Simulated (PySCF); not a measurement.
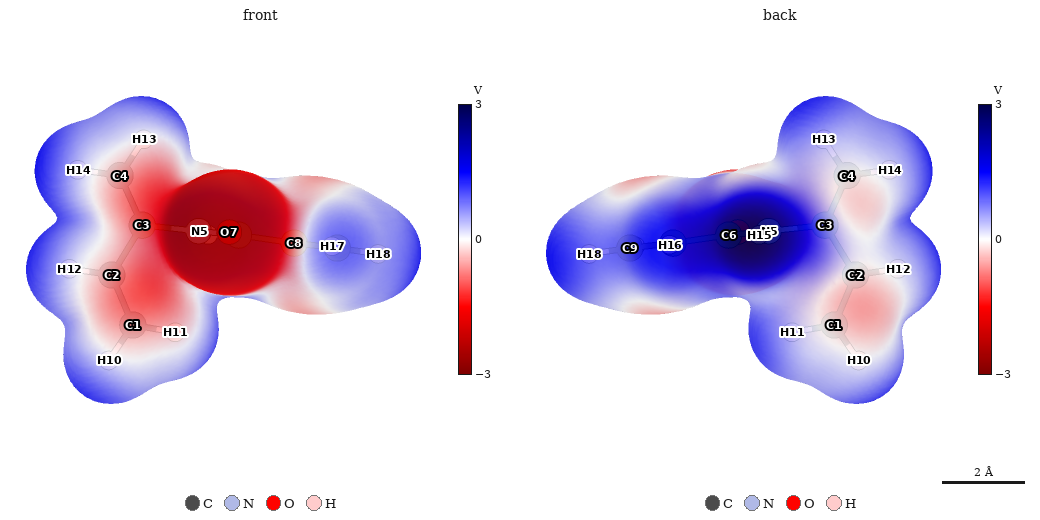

Figure. C7H9NO. The electrostatic potential painted on the density surface at 0.004 e/bohr³, seen from the front and from behind; red is negative and blue positive.

Geometry: GFN2-xTB.

The calculation used PBE0/pcSseg-1, SCF density, gas phase, non-relativistic in PySCF 2.14.0.

```xyz
18

C     1.6350    1.8368    0.5403
C     1.8586    0.6558    1.1041
C     1.2204   -0.5883    0.6972
C     1.4558   -1.7542    1.2944
N     0.2947   -0.5200   -0.3858
C    -1.0109   -0.1796   -0.2093
O    -1.4905    0.0464    0.8817
C    -1.7859   -0.1217   -1.4777
C    -3.0689    0.2045   -1.4726
H     2.1242    2.7300    0.8875
H     0.9426    1.9582   -0.2765
H     2.5486    0.5646    1.9312
H     0.9571   -2.6557    0.9840
H     2.1429   -1.8332    2.1176
H     0.6531   -0.6764   -1.3148
H    -1.2585   -0.3547   -2.3932
H    -3.5569    0.4294   -0.5381
H    -3.6612    0.2578   -2.3702
```

Which sites attract a positive test charge, and which a negative one?

A positive charge is drawn to the negative regions and a negative charge to the positive ones. The most negative region (about −2.5 V, or −58 kcal/mol for a unit charge) lies over O7, the most positive (about +2.8 V, or +65 kcal/mol for a unit charge) over H15. O7 is a likely acceptor of a hydrogen bond.

Cost: the PBE0/pcSseg-1 NMR shielding run behind this (18 atoms in its input) took 47 s of wall time on one thread of Intel Xeon Platinum 8488C, with a peak memory of 0.9 GiB. The host was shared with other jobs.
